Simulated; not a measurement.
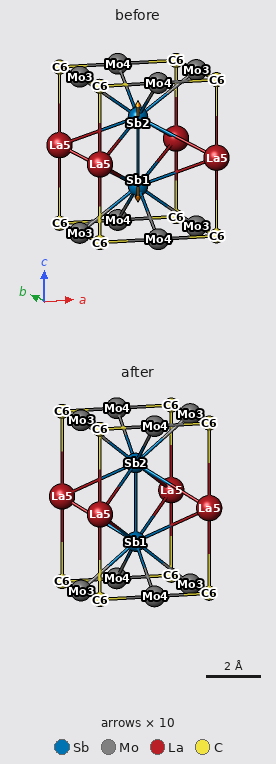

The structure of solid LaSb₂Mo₂C (a generated structure, set up in P4/mmm) before (top) and after (bottom) a relaxation, at one scale. The orange arrows give the displacements (the part carried along by the change of the cell is left out), magnified 10 times.

The picture is a ball-and-stick view of the cell of the calculation, seen slightly off an axis.

Level of theory: DFT, PAW plane waves, r2SCAN.

The input:
```yaml
crystal:
  lattice:
    - [4.60090216, 0.0, 0.0]
    - [0.0, 4.60090216, 0.0]
    - [0.0, 0.0, 5.90608686]
  atoms:
    - { symbol: Sb, position: [0.5, 0.5, 0.2788] }
    - { symbol: Sb, position: [0.5, 0.5, 0.7212] }
    - { symbol: Mo, position: [0.0, 0.5, 0.0] }
    - { symbol: Mo, position: [0.5, 0.0, 0.0] }
    - { symbol: La, position: [0.0, 0.0, 0.5] }
    - { symbol: C, position: [0.0, 0.0, 0.0] }
  symmetry: { tolerance: 0.0003 }
kpoints:
  mp_grid: { grid: [4, 4, 3], shift: [0, 0, 0] }
magnetization:
  spin_polarized: false
scf:
  occupations: { method: fermi_dirac, width: 0.0199 }
hamiltonian:
  pseudopotentials: { kind: paw }
  xc: r2scan
basis:
  ecutwfc: 500
output:
  forces: true
  stress: true
  eigenvalues: true
relax:
  max_steps: 40
  cell: {}
```

Command:
```bash
dft run input.yaml --threads 1 --pin off --max-ram 2560MiB --backend cpu --events-out ev --progress --plain --runs-dir out
```

What changed between the two?

Answer. The energy falls by 0.799 eV per cell of the calculation in 7 accepted moves (8 points after the start). The largest force component goes from 2 to 0.0041 eV/Å. The pressure goes from −9.23 to 0.01 GPa. The SCF was repeated once at an unchanged geometry on a basis and grid sized afresh for the cell, which shifted the energy by 0.1 meV per cell of the calculation at most. The largest moves relative to the cell, 0.065 Å, are those of Sb1 and Sb2. Sb2 goes along +c. La and Mo and C stay in place. The drawn cell changes as follows: a = b 4.601 → 4.312 Å (−6.3 %), c 5.906 → 6.435 Å (+9.0 %); the volume changes by −4.3 %. Some distances before and after: Sb1–Sb2 2.613 → 2.976 Å, La5–C6 2.953 → 3.217 Å, Mo3–Mo4 3.253 → 3.049 Å, Sb1–Sb2 (another image) 3.293 → 3.459 Å. Among the angles between lasting bonds that change: Sb1–Mo3–Sb1 108.8° → 102.5°, Sb1–Mo3–Sb2 71.2° → 77.5°. The space group stays P4/mmm (No. 123). The run took roughly 4 core-minutes on a shared host.
